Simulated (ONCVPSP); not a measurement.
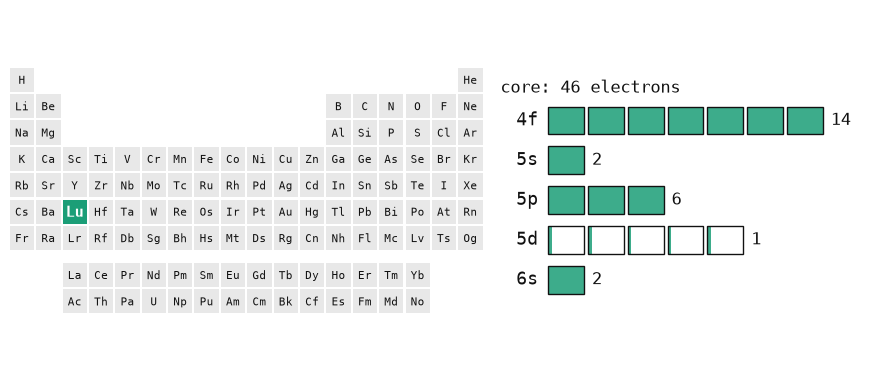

Left, the place of lutetium in the periodic table; right, the valence shells of the reference configuration: a box for each of the 2l + 1 orbitals, shaded by the share of the shell that is filled, with the electron count at the right.

# Pseudopotential generation: Lu (part 1 of 2)

- system: lutetium (Lu, Z = 71), core [Kr] 4d10, reference valence 4f14 5s2 5p6 5d1 6s2, valence charge 25.
- method: ONCV potential, Wu-Cohen, scalar-relativistic, made with ONCVPSP 4.0.1

### Input
```
# ATOM AND REFERENCE CONFIGURATION
# atsym  z   nc   nv     iexc    psfile
  Lu 71.00    9    5  -118130      upf
#
#   n    l    f
    1    0    2.00
    2    0    2.00
    2    1    6.00
    3    0    2.00
    3    1    6.00
    3    2   10.00
    4    0    2.00
    4    1    6.00
    4    2   10.00
    4    3   14.00
    5    0    2.00
    5    1    6.00
    5    2    1.00
    6    0    2.00
#
# PSEUDOPOTENTIAL AND OPTIMIZATION
# lmax
    3
#
#   l,   rc,      ep,       ncon, nbas, qcut
    0    2.15    0.00    4    8    7.20
    1    1.90    0.00    4    8    6.10
    2    3.55    0.00    4    9    4.80
    3    0.70    0.00    4    9   25.10
#
# LOCAL POTENTIAL
# lloc, lpopt,  rc(5),   dvloc0
    4    5    0.50    4.00
#
# VANDERBILT-KLEINMAN-BYLANDER PROJECTORs
# l, nproj, debl
    0    2    3.10
    1    3    1.90
    2    2    3.20
    3    2    2.80
#
# MODEL CORE CHARGE
# icmod, fcfact, rcfact
    3    5.25    1.25
#
# LOG DERIVATIVE ANALYSIS
# epsh1, epsh2, depsh
   -4.00    5.00    0.02
#
# OUTPUT GRID
# rlmax, drl
    6.00    0.01
#
# TEST CONFIGURATIONS
# ncnf
    4
# nvcnf
#   n    l    f
    5
    4    3   14.00
    5    0    2.00
    5    1    6.00
    5    2    1.00
    6    0    1.00
#
    5
    4    3   14.00
    5    0    2.00
    5    1    6.00
    5    2    1.00
    6    0    0.00
#
    5
    4    3   14.00
    5    0    2.00
    5    1    6.00
    5    2    0.00
    6    0    0.00
#
    5
    4    3   14.00
    5    0    2.00
    5    1    6.00
    5    2    1.50
    6    0    1.50
#
```

Hardware: 1 CPU thread, shared host.

Run as:
```bash
oncvpsp.x < Lu.dat > Lu.out
```

### Output (extracts)
```
ONCVPSP  (Optimized Norm-Conservinng Vanderbilt PSeudopotential)
scalar-relativistic version 4.0.1

#   n    l    f        energy (Ha)
    1    0    2.00    -2.3240530E+03
    2    0    2.00    -3.9560105E+02
    2    1    6.00    -3.4804292E+02
    3    0    2.00    -8.9645215E+01
    3    1    6.00    -7.5375230E+01
    3    2   10.00    -5.8238525E+01
    4    0    2.00    -1.7838896E+01
    4    1    6.00    -1.3156398E+01
    4    2   10.00    -7.0493685E+00
    4    3   14.00    -3.5349231E-01
    5    0    2.00    -2.2436909E+00
    5    1    6.00    -1.1632857E+00
    5    2    1.00    -6.4941762E-02
    6    0    2.00    -1.7213505E-01

Reference configufation results
  iterations    43
  all-electron total energy (Ha)   -1.45622591D+04

Begin loop to  construct optimized pseudo wave functions
and semi-local pseudopoentials for all angular momenta

Calculating optimized projector #   1

 for l=   0

    Fraction of norm inside rc  0.980956
    Optimizing pswf for qcut=   7.19 a_B^-1,  ecut=  25.86 Ha
    Residual kinetic energy error=  1.33D-08 Ha

    Energy error per electron        Cutoff
         Ha          eV             Ha
         0.01000     0.27211        9.16
         0.00100     0.02721       13.68
         0.00010     0.00272       17.00
         0.00001     0.00027       19.59

Calculating optimized projector #   2

 for l=   0

    Fraction of norm inside rc  0.096014
    Optimizing pswf for qcut=   7.19 a_B^-1,  ecut=  25.86 Ha
    Residual kinetic energy error=  1.88D-08 Ha

    Energy error per electron        Cutoff
         Ha          eV             Ha
         0.01000     0.27211        4.13
         0.00100     0.02721       12.62
         0.00010     0.00272       16.55
         0.00001     0.00027       19.62

   Wellstate for l =  1  n =  7
     eigenvalue =   0.7367
     asymptotic potential =   1.2367
     half-point radius =  5.6139

   Wellstate for l =  1  n =  7
     eigenvalue =   2.6367
     asymptotic potential =   3.1367
     half-point radius =  3.1058

Calculating optimized projector #   1

 for l=   1

    Fraction of norm inside rc  0.853901
    Optimizing pswf for qcut=   6.11 a_B^-1,  ecut=  18.67 Ha
    Residual kinetic energy error=  1.30D-05 Ha

    Energy error per electron        Cutoff
         Ha          eV             Ha
         0.01000     0.27211        6.93
         0.00100     0.02721        8.94
         0.00010     0.00272       14.44
         0.00001     0.00027       21.17

Calculating optimized projector #   2

 for l=   1

    Fraction of norm inside rc  0.061131
    Optimizing pswf for qcut=   6.11 a_B^-1,  ecut=  18.67 Ha
    Residual kinetic energy error=  2.39D-05 Ha

    Energy error per electron        Cutoff
         Ha          eV             Ha
         0.01000     0.27211        6.13
         0.00100     0.02721        8.39
         0.00010     0.00272       15.76
         0.00001     0.00027       26.02

Calculating optimized projector #   3

 for l=   1

    Fraction of norm inside rc  0.158106
    Optimizing pswf for qcut=   6.11 a_B^-1,  ecut=  18.67 Ha
    Residual kinetic energy error=  3.14D-04 Ha

    Energy error per electron        Cutoff
         Ha          eV             Ha
         0.01000     0.27211        7.81
         0.00100     0.02721       14.89
         0.00010     0.00272       24.15
         0.00001     0.00027       47.93

   Wellstate for l =  2  n =  9
     eigenvalue =   3.1351
     asymptotic potential =   3.6351
     half-point radius =  5.6857

Calculating optimized projector #   1

 for l=   2

    Fraction of norm inside rc  0.734627
    Optimizing pswf for qcut=   4.80 a_B^-1,  ecut=  11.53 Ha
    Residual kinetic energy error=  2.64D-08 Ha

    Energy error per electron        Cutoff
         Ha          eV             Ha
         0.01000     0.27211        5.29
         0.00100     0.02721        6.98
         0.00010     0.00272        8.34
         0.00001     0.00027        9.40

Calculating optimized projector #   2

 for l=   2

    Fraction of norm inside rc  0.235457
    Optimizing pswf for qcut=   4.80 a_B^-1,  ecut=  11.53 Ha
    Residual kinetic energy error=  4.74D-05 Ha

    Energy error per electron        Cutoff
         Ha          eV             Ha
         0.01000     0.27211        8.31
         0.00100     0.02721       10.18
         0.00010     0.00272       11.69
         0.00001     0.00027       17.09

   Wellstate for l =  3  n =  5
     eigenvalue =   2.4465
     asymptotic potential =   2.9465
     half-point radius =  2.0279

Calculating optimized projector #   1

 for l=   3

    Fraction of norm inside rc  0.588422
    Optimizing pswf for qcut=  25.13 a_B^-1,  ecut= 315.69 Ha
    Residual kinetic energy error=  1.01D-05 Ha

    Energy error per electron        Cutoff
         Ha          eV             Ha
         0.01000     0.27211      226.04
         0.00100     0.02721      258.77
         0.00010     0.00272      284.69
         0.00001     0.00027      318.23

Calculating optimized projector #   2

 for l=   3

    Fraction of norm inside rc  0.079772
    Optimizing pswf for qcut=  25.13 a_B^-1,  ecut= 315.69 Ha
    Residual kinetic energy error=  1.48D-06 Ha

    Energy error per electron        Cutoff
         Ha          eV             Ha
         0.01000     0.27211      204.45
         0.00100     0.02721      244.06
         0.00010     0.00272      275.16
         0.00001     0.00027      298.23

Construct Vanderbilt / Kleinmman-Bylander projectors

B matrix Hermiticity error, ll=   0
   1   2    2.1020E-04

  Orthonormal projector coefficients  3.7154E+01  1.8367E+00

B matrix Hermiticity error, ll=   1
   1   2   -1.8328E-04
   1   3   -5.0770E-04
   2   3   -1.1459E-04

  Orthonormal projector coefficients  3.1369E+01  3.4855E+00  5.9867E-01

B matrix Hermiticity error, ll=   2
   1   2   -1.3535E-04

  Orthonormal projector coefficients  9.2228E+00 -6.6088E-01

B matrix Hermiticity error, ll=   3
   1   2    1.0409E-03

  Orthonormal projector coefficients -2.7517E+01 -8.2148E+00

Model core correction analysis
  based on d2Exc/dn_idn_j

d2excae - all-electron derivatives

   -2.105553D-02   -1.169848D-02   -8.604934D-03   -2.360917D-03
   -9.988454D-04
   -1.169834D-02   -2.574987D-02   -2.256532D-02   -6.831700D-03
   -1.456063D-03
   -8.604807D-03   -2.256527D-02   -2.320042D-02   -1.042782D-02
   -2.931804D-03
   -2.360840D-03   -6.831715D-03   -1.042763D-02   -1.797988D-02
   -1.851602D-02
   -9.988007D-04   -1.456147D-03   -2.931846D-03   -1.850743D-02
   -2.704955D-02

d2excps - pseudofunction derivatives with no core correction

   -4.092988D-02   -1.936277D-02   -1.163859D-02   -2.088028D-03
   -1.537003D-03
   -1.936279D-02   -2.424182D-02   -2.194663D-02   -6.034387D-03
   -1.436067D-03
   -1.163850D-02   -2.194654D-02   -2.344115D-02   -1.022317D-02
   -2.905510D-03
   -2.087933D-03   -6.034334D-03   -1.022280D-02   -1.924960D-02
   -1.885147D-02
   -1.536971D-03   -1.436171D-03   -2.905527D-03   -1.884305D-02
   -2.704683D-02

rms 2nd derivative error    4.638545E-03

rmatch, rhocmatch    0.7145   35.7035

Teter function model core charge with specified parameters

d2excps - pseudofunction derivatives with core correction

   -2.921859D-02   -1.545777D-02   -1.013268D-02   -2.035537D-03
   -1.231668D-03
   -1.545769D-02   -2.220451D-02   -2.072612D-02   -5.961533D-03
   -1.292291D-03
   -1.013256D-02   -2.072600D-02   -2.268812D-02   -1.016831D-02
   -2.824941D-03
   -2.035440D-03   -5.961475D-03   -1.016794D-02   -1.924329D-02
   -1.884785D-02
   -1.231624D-03   -1.292364D-03   -2.824956D-03   -1.883944D-02
   -2.703631D-02

rms 2nd derivative error    2.218368E-03

Pseudoatom total energy -276.783678

Diagnostic tests using Vanderbilt-Kleinman-Bylander pseudopotentials
  1 or more projectors used as specified by nproj input data

   l    rcore       rmatch      e in        delta e   norm test  slope test

   0   2.1609610   2.2265725  -2.2436909   0.0000007   1.0001523   1.0001370
   0   2.1609610   2.2265725  -0.1721350   0.0000009   1.0000283   1.0000257

   1   1.9058527   1.9637186  -1.1632857  -0.0000014   1.0001290   1.0001371
   1   1.9058527   1.9637186   0.7367143   0.0000169   1.0002907   1.0002907
   1   1.9058527   1.9637186   2.6367143   0.0000659   1.0002983   1.0002983

   2   3.5504168   3.6582151  -0.0649418  -0.0000001   0.9999965   0.9999976
   2   3.5504168   3.6582151   3.1350582   0.0000349   1.0000445   1.0000445

   3   0.7018213   0.7231301  -0.3534923   0.0002438   1.0004845   1.0002324
   3   0.7018213   0.7231301   2.4465077  -0.0002249   1.0010392   1.0010392

 Testing for bound ghosts
   n   l    E NL Schr. Eq   E Basis Diag.   E Cutoff

       0                      -43.473044     56.82  WARNING - GHOST(-)
   1   0       -2.243690       -2.243657     56.82
   2   0       -0.172134       -0.152972     56.82

       1                      -15.179970    109.05  WARNING - GHOST(-)
   2   1       -1.163287       -1.163270    109.05

       2                       -6.813329     35.16  WARNING - GHOST(-)
   3   2       -0.064942       -0.064522     35.16

   4   3       -0.353249       -0.313092   1001.03

 Testing for highly-localized positive-energy ghosts
       l    <radius>/rc     E Basis Diag.   E Cutoff

       0        0.231509        0.586551     56.82  WARNING - GHOST(+)

Test configuration 0

   n   l     f        eae           eps        diff
   1   0  2.0000-2324.05298150
   2   0  2.0000 -395.60105125
   2   1  6.0000 -348.04292102
   3   0  2.0000  -89.64521451
   3   1  6.0000  -75.37523013
   3   2 10.0000  -58.23852525
   4   0  2.0000  -17.83889569
   4   1  6.0000  -13.15639768
   4   2 10.0000   -7.04936851
   4   3 14.0000   -0.35349231   -0.35324854    2.44D-04
   5   0  2.0000   -2.24369089   -2.24369017    7.26D-07
   5   1  6.0000   -1.16328571   -1.16328706   -1.35D-06
   5   2  1.0000   -0.06494176   -0.06494187   -1.11D-07
   6   0  2.0000   -0.17213505   -0.17213419    8.57D-07

    Total energies and differences
      AE_ref= -1.45622591D+04  AE_tst= -1.45622591D+04  dif=  0.00D+00
      PS_ref= -2.76783678D+02  PS_tst= -2.76783678D+02  dif=  4.55D-13
      PSP excitation error= -4.55D-13

Test configuration 1

   n   l     f        eae           eps        diff
   1   0  2.0000-2324.30247344
   2   0  2.0000 -395.84918525
   2   1  6.0000 -348.29113082
   3   0  2.0000  -89.89295345
   3   1  6.0000  -75.62297745
   3   2 10.0000  -58.48625472
   4   0  2.0000  -18.08675211
   4   1  6.0000  -13.40428314
   4   2 10.0000   -7.29723867
   4   3 14.0000   -0.60130328   -0.60322997   -1.93D-03
   5   0  2.0000   -2.49190143   -2.49322841   -1.33D-03
   5   1  6.0000   -1.41152063   -1.41242585   -9.05D-04
   5   2  1.0000   -0.29036548   -0.29062623   -2.61D-04
   6   0  1.0000   -0.37525966   -0.37531417   -5.45D-05

    Total energies and differences
      AE_ref= -1.45622591D+04  AE_tst= -1.45619873D+04  dif=  2.72D-01
      PS_ref= -2.76783678D+02  PS_tst= -2.76511870D+02  dif=  2.72D-01
      PSP excitation error= -8.00D-05

Test configuration 2

   n   l     f        eae           eps        diff
   1   0  2.0000-2324.59773810
   2   0  2.0000 -396.14243129
   2   1  6.0000 -348.58450701
   3   0  2.0000  -90.18511802
   3   1  6.0000  -75.91516000
   3   2 10.0000  -58.77848048
   4   0  2.0000  -18.37927395
   4   1  6.0000  -13.69692258
   4   2 10.0000   -7.58996512
   4   3 14.0000   -0.89393387   -0.89899515   -5.06D-03
   5   0  2.0000   -2.78563621   -2.78878451   -3.15D-03
   5   1  6.0000   -1.70374889   -1.70606638   -2.32D-03
   5   2  1.0000   -0.55123842   -0.55184974   -6.11D-04

    Total energies and differences
      AE_ref= -1.45622591D+04  AE_tst= -1.45615037D+04  dif=  7.55D-01
      PS_ref= -2.76783678D+02  PS_tst= -2.76027682D+02  dif=  7.56D-01
      PSP excitation error= -5.87D-04

Test configuration 3

psatom: WARNING lschvkbb convergence error n,l,iter=   3   2   3
ea(ii),et,emin,emax -6.494187E-02 -7.143606E-02 -7.143606E-02 -7.143606E-02
run_config: WARNING for fully non-local PS atom, stg. 1
 WARNING no output for configuration 4

Test configuration 4

   n   l     f        eae           eps        diff
   1   0  2.0000-2324.03440828
   2   0  2.0000 -395.58125513
   2   1  6.0000 -348.02315997
   3   0  2.0000  -89.62581912
   3   1  6.0000  -75.35583251
   3   2 10.0000  -58.21900723
   4   0  2.0000  -17.81925743
   4   1  6.0000  -13.13665291
   4   2 10.0000   -7.02941395
   4   3 14.0000   -0.33332975   -0.33546808   -2.14D-03
   5   0  2.0000   -2.22258374   -2.22412124   -1.54D-03
   5   1  6.0000   -1.14387490   -1.14462589   -7.51D-04
   5   2  1.5000   -0.05550710   -0.05571998   -2.13D-04
   6   0  1.5000   -0.16673143   -0.16651737    2.14D-04

    Total energies and differences
      AE_ref= -1.45622591D+04  AE_tst= -1.45622045D+04  dif=  5.46D-02
      PS_ref= -2.76783678D+02  PS_tst= -2.76729135D+02  dif=  5.45D-02
      PSP excitation error=  3.99D-05
```

(Continued in part 2.) Outcome of the run: generated, with a ghost state.

The ONCVPSP run behind this took 11 s of wall time on one thread (processor not recorded).
